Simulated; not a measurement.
## Collinear magnetic orders of 1 ML Ni on Cu(111), hcp site, 2 substrate layers

Does 1 ML Ni on Cu(111), hcp site, 2 substrate layers prefer parallel or opposed moments?

Calculated with an electronic-structure code; PBE; plane-wave spin-polarised DFT, collinear, PAW, relaxation of atoms; PAW set soft_1.

## Step 1: Set-up

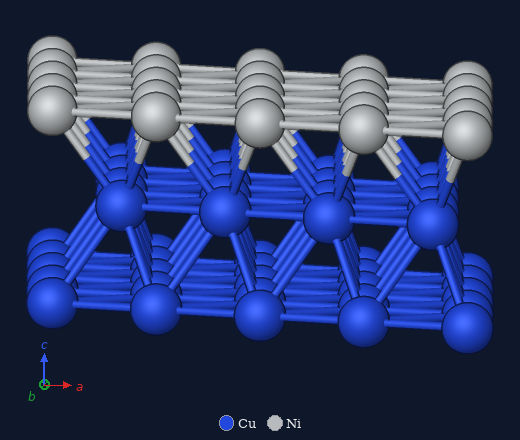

Start, viewed nearly edge on; copper blue, nickel light grey. 4×4×1 cells are drawn. Some periodic images of atoms are drawn too.

The cell holds 3 atoms: 2 Cu and 1 Ni. Its edges and angles: a = 2.556 Å, b = 2.556 Å, c = 18.127 Å, α = 90.0°, β = 90.0°, γ = 120.0°. pseudomorphic film on the measured substrate lattice, hard-sphere layer spacings, unrelaxed, 14 A of vacuum. Vacuum lies along c.

## Step 2: Coarse relaxation

The atoms that the input leaves free are moved downhill until their forces fall under the threshold; the cell stays fixed.

Input file input.yaml:

```yaml
crystal:
  lattice:
    - [2.556191, 0.0, 0.0]
    - [-1.278096, 2.213726, 0.0]
    - [0.0, 0.0, 18.127407]
  atoms:
    - { symbol: Cu, position: [0.0, 0.0, 0.386156] }
    - { symbol: Cu, position: [0.666667, 0.333333, 0.501292] }
    - { symbol: Ni, position: [0.0, 0.0, 0.613844], spin: 1.0 }
magnetization:
  spin_polarized: true
kpoints:
  mp_grid: { grid: [14, 14, 1] }
hamiltonian:
  xc: pbe
  pseudopotentials: { kind: paw, paw: { folder: soft_1 } }
scf:
  occupations: { method: fermi_dirac, width: 0.05 }
  lower_state_search: "off"
relax:
  adjacent_minimum: "off"
  f_tol: 0.05
  max_steps: 40
```

Started as:

```sh
$ dft run input.yaml --threads 4 --pin off --max-ram 8192MiB --backend cpu --events-out ev --progress --plain --runs-dir out
```

Numbers of over 12 decimals in the logs are rounded to 6 here.

What it wrote:

```text
Warning: the atoms were moved onto the symmetric positions of the space group found under crystal.symmetry.tolerance 1.0e-5 (fractional; no operation is sought that the atoms, as they stand in a round, miss by more than twice it, and no atom is moved by as much as it), and the run uses the moved positions. Before a round's move an operation carried an atom to 1.70e-6 Å from where it should land, the largest such dist [...]
Engine: dft, aarch64-unknown-linux-gnu
Pseudopotentials: kind: paw
Pseudopotential: Cu, paw, valence charge 19, recommended cutoff 420 eV (normal), soft_1/Cu.paw
Pseudopotential: Ni, paw, valence charge 18, recommended cutoff 420 eV (normal), soft_1/Ni.paw
Functional definition: PBE
  parameter kappa = 0.804
  parameter beta = 0.066725
  exchange = pbe_x(kappa = kappa, mu = beta*pi^2/3)
  correlation = pbe_c(beta = beta)
Crystal: 3 atoms, lattice volume = 102.578 Å³
Basis set: ecut = 420 eV, 2047 PW (Γ), exchange–correlation on 36×36×250 points (8 copies of the dense FFT grid, shifted against one another)
Bands: 35, of which v1, the nominal top of the filled ones, is band 28 counted from 1 (27 counted from 0)
Symmetry: 6 space group operations
Space group: P3m1 (ITA 156), of the structure as read, at distance tolerance 4.7e-5 Å
Magnetic group: BNS 156.49 (UNI 1279), of the structure as read, at distance tolerance 4.7e-5 Å
k-points: 24 of 196 (time reversal used)
Non-local potential: Cu, projectors of the file, l = 0: 3, l = 1: 2, l = 2: 3, l = 3: 1
Non-local potential: Ni, projectors of the file, l = 0: 3, l = 1: 2, l = 2: 3, l = 3: 1
PAW form: soft (Blöchl's): semilocal exchange-correlation on the pseudo side does not see the compensation charge
PAW one-centre angular grid: Cu, 590 points (default); XC on 64 Gauss nodes
PAW one-centre angular grid: Ni, 590 points (default); XC on 64 Gauss nodes
Initial density: superposition of atomic densities (neutral atoms: chi_scale 0, normalization atom)
Starting moments: Σ|m| = 1 μB on 1 of 3 sites
Initial wavefunctions: pseudopotential atomic-orbital guess
Functional: x = pbe(κ = 0.804, μ = 0.219515), c = pbe(β = 0.066725)
SCF iter   1: F=—  HF=-19095.485399 eV  |F-HF|=—  |Δ(HF+E_count)|=         —  Δρ=1.68e-1 (↑1.25e-1 ↓1.68e-1)  dr2=1.38e2  dr2_m=1.69e0  M=0.062 μB ∫|m|=0.101 μB  β_m=0.30  ethr=3.10e-3  ⟨swp⟩=8.6  Hψ=7875  notcnv=0  defer=5
preconditioner: auto → LDOS  [metal: Δε(μ)=0.023 eV  Ē_g=8.224 eV  σ=0.050 eV  W_gap=0.11  n_scr=14 (ndim 8)  ℏωp=20.7 eV  f_vac=0.590  D(μ)=6.54/eV (n_scr^D=84)]
spin=Collinear: LDOS preconditioning applied to the charge; magnetization (m = ρ↑ − ρ↓) channel mixes plain (no charge-response kernel on spin).
SCF iter   2: F=—  HF=-19090.224874 eV  |F-HF|=—  |Δ(HF+E_count)|=    5.26e0  Δρ=4.51e-2 (↑4.51e-2 ↓3.30e-2)  dr2=1.20e1  dr2_m=1.03e-1  M=0.387 μB ∫|m|=0.492 μB  β_m=0.30  ethr=3.10e-3  ⟨swp⟩=3.4  Hψ=4231  notcnv=0  defer=56
SCF iter   3: F=—  HF=-19089.106376 eV  |F-HF|=—  |Δ(HF+E_count)|=    1.12e0  Δρ=4.05e-2 (↑1.76e-2 ↓4.05e-2)  dr2=4.79e0  dr2_m=1.54e-1  M=0.318 μB ∫|m|=0.383 μB  β_m=0.30  ethr=3.10e-3  ⟨swp⟩=2.7  Hψ=3642  notcnv=0  defer=66
SCF iter   4: F=—  HF=-19088.939027 eV  |F-HF|=—  |Δ(HF+E_count)|=   1.67e-1  Δρ=1.35e-2 (↑1.35e-2 ↓1.27e-2)  dr2=5.21e-1  dr2_m=2.55e-3  M=0.421 μB ∫|m|=0.543 μB  β_m=1.00  ethr=3.10e-3  ⟨swp⟩=2.2  Hψ=2323  notcnv=0  defer=69
SCF iter   5: F=—  HF=-19088.895744 eV  |F-HF|=—  |Δ(HF+E_count)|=   4.33e-2  Δρ=7.29e-3 (↑5.93e-3 ↓7.29e-3)  dr2=2.13e-1  dr2_m=8.58e-4  M=0.419 μB ∫|m|=0.575 μB  β_m=1.00  ethr=9.30e-4  ⟨swp⟩=2.0  Hψ=2120  notcnv=0  defer=70
SCF iter   6: F=—  HF=-19088.912380 eV  |F-HF|=—  |Δ(HF+E_count)|=   1.66e-2  Δρ=5.57e-3 (↑3.90e-3 ↓5.57e-3)  dr2=6.39e-2  dr2_m=1.24e-3  M=0.412 μB ∫|m|=0.542 μB  β_m=0.30  ethr=3.81e-4  ⟨swp⟩=3.3  Hψ=2734  notcnv=0  defer=68
SCF iter   7: F=—  HF=-19088.912220 eV  |F-HF|=—  |Δ(HF+E_count)|=   1.60e-4  Δρ=1.54e-3 (↑1.36e-3 ↓1.54e-3)  dr2=9.43e-3  dr2_m=1.39e-5  M=0.416 μB ∫|m|=0.568 μB  β_m=1.00  ethr=1.14e-4  ⟨swp⟩=2.8  Hψ=2648  notcnv=0  defer=66
SCF iter   8: F=—  HF=-19088.912031 eV  |F-HF|=—  |Δ(HF+E_count)|=   1.89e-4  Δρ=6.73e-4 (↑6.73e-4 ↓5.26e-4)  dr2=9.95e-4  dr2_m=4.84e-5  M=0.414 μB ∫|m|=0.562 μB  β_m=0.30  ethr=1.68e-5  ⟨swp⟩=2.2  Hψ=2550  notcnv=0  defer=66
SCF iter   9: F=—  HF=-19088.912509 eV  |F-HF|=—  |Δ(HF+E_count)|=   4.78e-4  Δρ=5.28e-4 (↑1.54e-4 ↓5.28e-4)  dr2=3.35e-4  dr2_m=8.71e-5  M=0.414 μB ∫|m|=0.558 μB  β_m=0.30  ethr=1.78e-6  ⟨swp⟩=2.2  Hψ=2315  notcnv=0  defer=66
SCF iter  10: F=—  HF=-19088.912579 eV  |F-HF|=—  |Δ(HF+E_count)|=   6.97e-5  Δρ=2.65e-4 (↑1.59e-4 ↓2.65e-4)  dr2=2.95e-5  dr2_m=3.46e-5  M=0.414 μB ∫|m|=0.559 μB  β_m=0.30  ethr=1.12e-7  ⟨swp⟩=3.2  Hψ=6028  notcnv=0
[...]
spin-set hold released at iteration 12 (site moments contracting): the magnetisation degrees of freedom join the quasi-Newton model from the next iteration; the mixer history was flushed
[...]
SCF 1 converged in 14 iterations: F = -19088.912659 eV  dr2 = 5.44e-6
[...]
relax step   1: F+E_penalty+E_count = -19088.91265863 eV  Δ(F+E_penalty+E_count) = +0.000e0 eV  max|allowed force component| = 5.290e-2 eV/Å  Δτ_max = 0.0000 Å  (14 SCF iters, dr2 threshold 6.25e-5 eV, accepted)
[...]
Starting moments: Σ|m| = 1 μB on 1 of 3 sites; this step starts from the density that it was given
[...]
spin=Collinear: LDOS preconditioning applied to the charge; magnetization (m = ρ↑ − ρ↓) channel mixes plain (no charge-response kernel on spin).
[...]
SCF 2 converged in 8 iterations: F = -19088.912886 eV  dr2 = 2.78e-8
relax step   2: F+E_penalty+E_count = -19088.91288634 eV  Δ(F+E_penalty+E_count) = -2.277e-4 eV  max|allowed force component| = 3.009e-2 eV/Å  Δτ_max = 0.0038 Å  (8 SCF iters, accepted)
SCF converged after 8 iterations
Magnetization: 0.4135 μB (28.2068 up, 27.7932 down)
Absolute magnetization: 0.5589 μB (∫|ρ↑−ρ↓|, with the PAW one-centre terms)
Spin contamination: 0.0227 ħ² per cell (⟨S²⟩ above its minimum at these occupations)
Per-site moments (μB) at R_I (Å): [(-0.00920427, 1.053781), (-0.00828279, 1.037149), (0.479556, 1.037149)]
Free energy (F): -19088.912886 eV
Harris-Foulkes:  -19088.912886 eV  (|F-HF|=8.63e-9)
Internal energy: -19088.891233 eV  (E = F + TS)
E sigma→0 (E₀):  -19088.902060 eV
Entropy (-TS):   -0.021654 eV (-7.218 meV/atom)
Fermi energy:    2.397873 eV
--- Per-component energies (eV) ---
  E_band       = -1809.942306
  E_kinetic    = 860.198500
  E_local      = -80933.926608  (includes V_loc(G=0)·N_el)
  E_nonlocal   = 1667.893919
  E_hartree    = 39503.539149
  E_xc         = -247.727256
  E_vxc        = -319.479241  (∫ρ·V_xc dr)
  E_paw        = -5292.055679  (= ΣΔE_a)
  E_vpaw       = -2091.724867  (= ΣTr[D̂ρ^β])
  E_aug_tail   = 0.002845  (compensation charges beyond the density's cutoff)
  E_ewald      = 25353.183897
  E_smearing   = -0.021654  (= −TS)
  E_closure    = 0.000000  (closes the sum)
  Σ components = -19088.912886   (vs F -19088.912886, Δ=0.00e0)
--- Forces (eV/Å), atoms counted from 1 ---
  atom   1  Cu    -0.00000000     0.00000000     0.01031429
  atom   2  Cu     0.00000000    -0.00000000     0.01975679
  atom   3  Ni    -0.00000000    -0.00000000    -0.03009611
  max |Σ_I F_I| component: 2.50e-5 eV/Å
--- Relaxed structure (2 steps of the walk, 2 accepted, 0 SCFs on fresh bases) ---
  F+E_penalty+E_count = -19088.91288634 eV   max|allowed force component| = 3.009e-2 eV/Å
  atoms:
    - { symbol: Cu, position: [2.0600776403063662e-17, 1.2212521431193315e-17, 0.386313] }
    - { symbol: Cu, position: [0.666667, 0.333333, 0.501343] }
    - { symbol: Ni, position: [2.0505275990246913e-17, 1.2499022719457483e-17, 0.613637] }
```

It took 10 s on 4 threads of Arm Neoverse V1, shared host; peak memory 0.46 GiB; 40 s of CPU time.

Hardly anything moved in the relaxation; the energy changed by under 0.2 meV an atom.

## Step 3: Relaxation

input.yaml, the sections that differ from step 2:

```yaml
crystal:
  lattice:
    - [2.5561908, 2.9e-07, 0.0]
    - [-1.27809565, 2.21372603, 0.0]
    - [0.0, 0.0, 18.127407]
  atoms:
    - { symbol: Cu, position: [0.0, 0.0, 0.38631262] }
    - { symbol: Cu, position: [0.66666667, 0.33333333, 0.50134266] }
    - { symbol: Ni, position: [0.0, 0.0, 0.61363673], spin: 1.0 }
kpoints:
  mp_grid: { grid: [20, 20, 1] }
relax:
  adjacent_minimum: "off"
  f_tol: 0.01
  max_steps: 60
# magnetization, hamiltonian, scf: as in step 2
```

What it wrote:

```text
[...]
Crystal: 3 atoms, lattice volume = 102.578 Å³
Basis set: ecut = 420 eV, 2047 PW (Γ), exchange–correlation on 36×36×250 points (8 copies of the dense FFT grid, shifted against one another)
Bands: 35, of which v1, the nominal top of the filled ones, is band 28 counted from 1 (27 counted from 0)
Symmetry: 6 space group operations
[...]
k-points: 44 of 400 (time reversal used)
[...]
Starting moments: Σ|m| = 1 μB on 1 of 3 sites
[...]
SCF iter   1: F=—  HF=-19095.488196 eV  |F-HF|=—  |Δ(HF+E_count)|=         —  Δρ=1.68e-1 (↑1.25e-1 ↓1.68e-1)  dr2=1.37e2  dr2_m=1.69e0  M=0.056 μB ∫|m|=0.100 μB  β_m=0.30  ethr=3.10e-3  ⟨swp⟩=8.6  Hψ=14619  notcnv=0  defer=10
[...]
SCF iter  17: F=-19088.902155 eV  HF=-19088.902155 eV  |F-HF|=6.13e-8  |Δ(HF+E_count)|=   1.84e-6  Δρ=1.93e-5 (↑1.89e-5 ↓1.93e-5)  dr2=1.08e-6  dr2_m=3.06e-8  M=0.401 μB ∫|m|=0.506 μB  ethr=4.46e-9  ⟨swp⟩=3.0  Hψ=11584  notcnv=0
SCF 1 converged in 17 iterations: F = -19088.902155 eV  dr2 = 1.08e-6
[...]
relax step   1: F+E_penalty+E_count = -19088.90215516 eV  Δ(F+E_penalty+E_count) = +0.000e0 eV  max|allowed force component| = 4.508e-2 eV/Å  Δτ_max = 0.0000 Å  (17 SCF iters, dr2 threshold 2.50e-6 eV, accepted)
[...]
relax step   2: F+E_penalty+E_count = -19088.90231690 eV  Δ(F+E_penalty+E_count) = -1.617e-4 eV  max|allowed force component| = 2.510e-2 eV/Å  Δτ_max = 0.0032 Å  (9 SCF iters, dr2 threshold 1.27e-7 eV, accepted)
[...]
relax step   3: F+E_penalty+E_count = -19088.90238864 eV  Δ(F+E_penalty+E_count) = -7.174e-5 eV  max|allowed force component| = 5.239e-5 eV/Å  Δτ_max = 0.0040 Å  (9 SCF iters, accepted)
SCF converged after 9 iterations
Magnetization: 0.3978 μB (28.1989 up, 27.8011 down)
Absolute magnetization: 0.5068 μB (∫|ρ↑−ρ↓|, with the PAW one-centre terms)
[...]
Per-site moments (μB) at R_I (Å): [(0.00300664, 1.052466), (-0.00276846, 1.034210), (0.434888, 1.034210)]
Free energy (F): -19088.902389 eV
[...]
Internal energy: -19088.879120 eV  (E = F + TS)
E sigma→0 (E₀):  -19088.890755 eV
Entropy (-TS):   -0.023268 eV (-7.756 meV/atom)
Fermi energy:    2.403272 eV
[...]
--- Forces (eV/Å), atoms counted from 1 ---
  atom   1  Cu    -0.00000000     0.00000000     0.00008582
  atom   2  Cu     0.00000000    -0.00000000    -0.00001876
  atom   3  Ni    -0.00000000     0.00000000     0.00003383
  max |Σ_I F_I| component: 1.01e-4 eV/Å
--- Relaxed structure (3 steps of the walk, 3 accepted, 0 SCFs on fresh bases) ---
  F+E_penalty+E_count = -19088.90238864 eV   max|allowed force component| = 5.239e-5 eV/Å
  atoms:
    - { symbol: Cu, position: [2.0559685587593057e-17, -6.167905695141815e-17, 0.386618] }
    - { symbol: Cu, position: [0.666667, 0.333333, 0.501433] }
    - { symbol: Ni, position: [2.055968558759305e-17, -6.167905699308489e-17, 0.613241] }
```

Run time: 26 s. Hardware: 4 threads; peak memory 0.54 GiB.

Relaxation path:

| step | energy less that of the first step (eV) | largest force component (eV/Å) |
| --- | --- | --- |
| 1 | 0.0000 | 0.0451 |
| 2 | -0.0002 | 0.0251 |
| 3 | -0.0002 | 0.0001 |

Forces are held to the 6 operations that the run works with; a distortion that breaks them can't arise in this run.

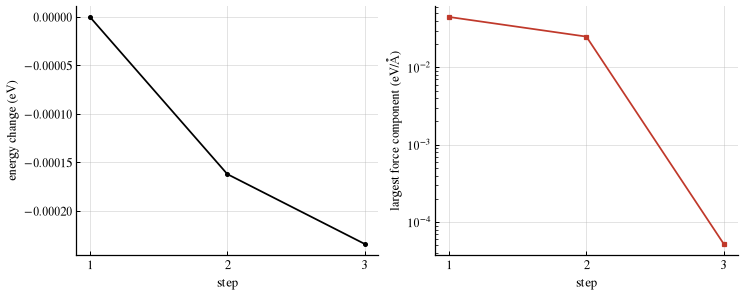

Energy and largest force along the relaxation.

Final coordinates:

```
Cu Ni
1.0
     2.55619    0.00000    0.00000
    -1.27810    2.21373    0.00000
     0.00000    0.00000   18.12741
Cu Ni
2 1
Direct
  0.00000 0.00000 0.38662
  0.66667 0.33333 0.50143
  0.00000 0.00000 0.61324
```

## Step 4: Run 1 (ferro +)

The first start has every moment pointing the same way.

input.yaml, the sections that differ from step 3:

```yaml
crystal:
  lattice:
    - [2.5561908, 2.9e-07, 0.0]
    - [-1.27809565, 2.21372603, 0.0]
    - [0.0, 0.0, 18.127407]
  atoms:
    - { symbol: Cu, position: [0.0, 0.0, 0.38661822] }
    - { symbol: Cu, position: [0.66666667, 0.33333333, 0.50143278] }
    - { symbol: Ni, position: [0.0, 0.0, 0.61324101], spin: 1.0 }
checkpoint:
  write: ground.run
  compress: false
  write_wavefunctions: false
  write_every: 100000
# magnetization, kpoints, hamiltonian, scf: as in step 3
# relax: removed
```

What it wrote:

```text
[...]
Crystal: 3 atoms, lattice volume = 102.578 Å³
Basis set: ecut = 420 eV, 2047 PW (Γ)
Bands: 35, of which v1, the nominal top of the filled ones, is band 28 counted from 1 (27 counted from 0)
Symmetry: 6 space group operations
[...]
k-points: 44 of 400 (time reversal used)
[...]
Starting moments: Σ|m| = 1 μB on 1 of 3 sites
[...]
SCF iter   1: F=—  HF=-19095.490680 eV  |F-HF|=—  |Δ(HF+E_count)|=         —  Δρ=1.68e-1 (↑1.25e-1 ↓1.68e-1)  dr2=1.37e2  dr2_m=1.69e0  M=0.057 μB ∫|m|=0.099 μB  β_m=0.30  ethr=3.10e-3  ⟨swp⟩=8.6  Hψ=14627  notcnv=0  defer=9
[...]
SCF iter  21: F=-19088.902415 eV  HF=-19088.902415 eV  |F-HF|=5.88e-9  |Δ(HF+E_count)|=   3.51e-9  Δρ=1.93e-6 (↑1.75e-6 ↓1.93e-6)  dr2=7.66e-9  dr2_m=2.29e-10  M=0.398 μB ∫|m|=0.502 μB  ethr=2.43e-11  ⟨swp⟩=1.1  Hψ=8462  notcnv=0
SCF 1 converged in 21 iterations: F = -19088.902415 eV  dr2 = 7.66e-9
[...]
SCF converged after 21 iterations
Magnetization: 0.3978 μB (28.1989 up, 27.8011 down)
Absolute magnetization: 0.5068 μB (∫|ρ↑−ρ↓|, with the PAW one-centre terms)
[...]
Per-site moments (μB) at R_I (Å): [(0.0030072, 1.052466), (-0.00276845, 1.034210), (0.434869, 1.034210)]
Free energy (F): -19088.902415 eV
[...]
Internal energy: -19088.879147 eV  (E = F + TS)
E sigma→0 (E₀):  -19088.890781 eV
Entropy (-TS):   -0.023268 eV (-7.756 meV/atom)
Fermi energy:    2.403295 eV
[...]
```

Run time: 15 s. Hardware: 4 threads; peak memory 0.5 GiB.

[end of part 1 of 2]

[Logs and program files are shortened in this print: banners, set-up blocks, solver, clock and traceback lines can be left out without a mark of their own.]

[Logs are printed without paths, hosts, clocks, repeated set-up lines and the standing remarks that a program may print on its own settings, such as how far it seeks lower states.]

[Hosts, paths, dates, database ids (printed as entryN), source tags and the programs' standing remarks are cut or masked in the printed files.]

[Where a cell is said to come from a database of computed structures, the database is the Materials Project.]
